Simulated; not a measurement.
# C6H4F2 (1,2-difluorobenzene) at r2SCAN/6-31G(d) (spherical functions)

Aim: the energy change on altering one bond length of C6H4F2 (1,2-difluorobenzene) at r2SCAN/6-31G* (spherical functions), from 2 runs. 

The calculation is run with an electronic-structure code.

44 further runs of the same task are left out: 44 set aside as unsound or not needed. Runs told in other sessions of the task aren't counted.

## (1) The system as given

The species is C6H4F2 (12 atoms), meant as a singlet with charge 0. SMILES: `Fc1ccccc1F`. The coordinates come from a PBE0-D4/def2-TZVP relaxation.

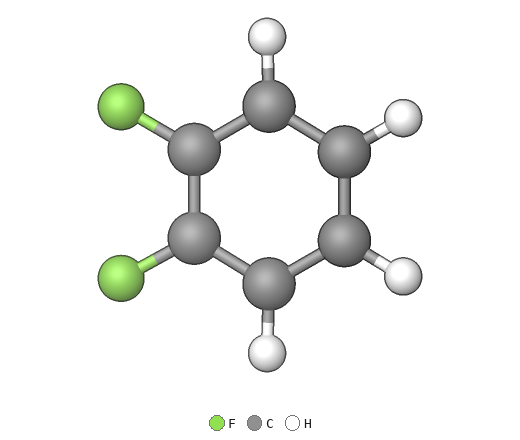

Viewed from a chosen angle; fluorine green, carbon grey, hydrogen white.

## (2) A single-point energy at r2SCAN/6-31G(d) (spherical functions)

input.yaml reads:

```yaml
crystal:
  periodic: [false, false, false]
  atoms:
    - {symbol: F, position_ang: [0.529800, -1.275780, 2.289700]}
    - {symbol: C, position_ang: [0.281210, -0.624590, 1.154620]}
    - {symbol: C, position_ang: [0.959140, 0.538320, 0.853380]}
    - {symbol: C, position_ang: [0.682690, 1.198640, -0.335280]}
    - {symbol: C, position_ang: [-0.266080, 0.692850, -1.210110]}
    - {symbol: C, position_ang: [-0.945740, -0.477280, -0.903200]}
    - {symbol: C, position_ang: [-0.667800, -1.130620, 0.279420]}
    - {symbol: F, position_ang: [-1.307580, -2.255390, 0.595380]}
    - {symbol: H, position_ang: [1.695040, 0.909930, 1.555870]}
    - {symbol: H, position_ang: [1.213360, 2.111870, -0.574460]}
    - {symbol: H, position_ang: [-0.482110, 1.207920, -2.137930]}
    - {symbol: H, position_ang: [-1.691930, -0.895860, -1.567390]}
basis:
  gaussian: {orbitals: 6-31G_st_-spherical.json}
hamiltonian: {xc: {name: r2SCAN}}
accuracy: high
output: {orbitals: {seedname: orbitals}}
```

The basis set 6-31G* is read from a file made from the Basis Set Exchange's data (not shown).

Launch:

```console
$ dft run input.yaml --threads 1 --pin off --max-ram 3480MiB --events-out events.jsonl --progress --plain --runs-dir runs
```

Log:

```text
Warning: RAYON_NUM_THREADS=1 ignored (pool sized by the plan → 1); use --threads N
Functional definition: r2SCAN
  name "r2SCAN"
  parameter k0 = 0.174
  parameter k1 = 0.065
  parameter a1 = 4.9479
  exchange = r2scan_x(k0 = k0, k1 = k1, a1 = a1)
  correlation = r2scan_c
2911 factors; integrals over basis functions are off by at most 7.6e-9 eV
mean field evaluation 1: about -11707.6199 eV, gradient 5.1e1 eV
mean field evaluation 2: about -11701.2346 eV, gradient 6.9e1 eV
mean field evaluation 4: about -11714.1108 eV, gradient 4.4e0 eV
mean field evaluation 8: about -11714.1563 eV, gradient 6.3e-1 eV
mean field evaluation 16: about -11714.1570 eV, gradient 3.5e-5 eV
mean field -11714.15703064 eV, -430.4873307352 hartree, gradient 7.9e-8 eV, S^2 0.000000; 0 other end points of the search recorded, 0 dependent functions left out
reference -11714.15703112 eV, -430.4873307528 hartree; 29, 29 occupied and 91, 91 virtual orbitals, 2911 factors
Total energy: -11714.15703112 eV, -430.4873307528 hartree
```

It took 14 s on 1 thread of Intel Xeon 6975P-C (Granite Rapids), shared host; peak memory 0.5 GiB.

## (3) The distorted shape, same level

input.yaml reads:

```yaml
crystal:
  periodic: [false, false, false]
  atoms:
    - {symbol: F, position_ang: [0.419402, -1.331528, 2.184314]}
    - {symbol: C, position_ang: [0.170812, -0.680338, 1.049234]}
    - {symbol: C, position_ang: [0.848742, 0.482572, 0.747994]}
    - {symbol: C, position_ang: [0.572292, 1.142892, -0.440666]}
    - {symbol: C, position_ang: [-0.376478, 0.637102, -1.315496]}
    - {symbol: C, position_ang: [-1.056138, -0.533028, -1.008586]}
    - {symbol: C, position_ang: [-0.778198, -1.186368, 0.174034]}
    - {symbol: F, position_ang: [-1.417978, -2.311138, 0.489994]}
    - {symbol: H, position_ang: [1.695040, 0.909930, 1.555870]}
    - {symbol: H, position_ang: [1.102962, 2.056122, -0.679846]}
    - {symbol: H, position_ang: [-0.592508, 1.152172, -2.243316]}
    - {symbol: H, position_ang: [-1.802328, -0.951608, -1.672776]}
basis:
  gaussian: {orbitals: 6-31G_st_-spherical.json}
hamiltonian: {xc: {name: r2SCAN}}
accuracy: high
output: {orbitals: {seedname: orbitals}}
```

The basis set 6-31G* is read from a file made from the Basis Set Exchange's data (not shown).

Launch:

```console
$ dft run input.yaml --threads 1 --pin off --max-ram 3480MiB --events-out events.jsonl --progress --plain --runs-dir runs
```

Log (excerpt; [...] marks lines left out):

```text
Warning: RAYON_NUM_THREADS=1 ignored (pool sized by the plan → 1); use --threads N
[... 7 set-up lines as earlier in the session ...]
2911 factors; integrals over basis functions are off by at most 1.3e-8 eV
mean field evaluation 1: about -11707.2714 eV, gradient 5.1e1 eV
mean field evaluation 2: about -11700.4726 eV, gradient 7.0e1 eV
mean field evaluation 4: about -11713.7802 eV, gradient 4.4e0 eV
mean field evaluation 8: about -11713.8269 eV, gradient 6.6e-1 eV
mean field evaluation 16: about -11713.8276 eV, gradient 5.0e-5 eV
mean field -11713.82764990 eV, -430.4752262164 hartree, gradient 6.3e-8 eV, S^2 0.000000; 0 other end points of the search recorded, 0 dependent functions left out
reference -11713.82765039 eV, -430.4752262343 hartree; 29, 29 occupied and 91, 91 virtual orbitals, 2911 factors
Total energy: -11713.82765039 eV, -430.4752262343 hartree
```

Run time: 14 s. Hardware: 1 thread of Intel Xeon 6975P-C (Granite Rapids), shared host; peak memory 0.5 GiB.

## (4) Outcome

Level: r2SCAN/6-31G* (spherical functions).

| quantity | value |
| --- | --- |
| first shape: total energy | -430.48733 Eh |
| first shape: HOMO energy | -6.06 eV |
| first shape: LUMO energy | -0.91 eV |
| first shape: HOMO–LUMO gap | 5.15 eV |
| distorted shape: total energy | -430.47523 Eh |
| distorted shape: HOMO energy | -6.09 eV |
| distorted shape: LUMO energy | -0.91 eV |
| distorted shape: HOMO–LUMO gap | 5.17 eV |
| energy change with the C3–H9 bond stretched from 1.083 to 1.246 Å | 0.329 eV |

In words: With the C3–H9 bond stretched from 1.083 to 1.246 Å the energy rises by 0.33 eV (7.6 kcal/mol). The first shape isn't relaxed at this level, so the change isn't measured from a minimum.
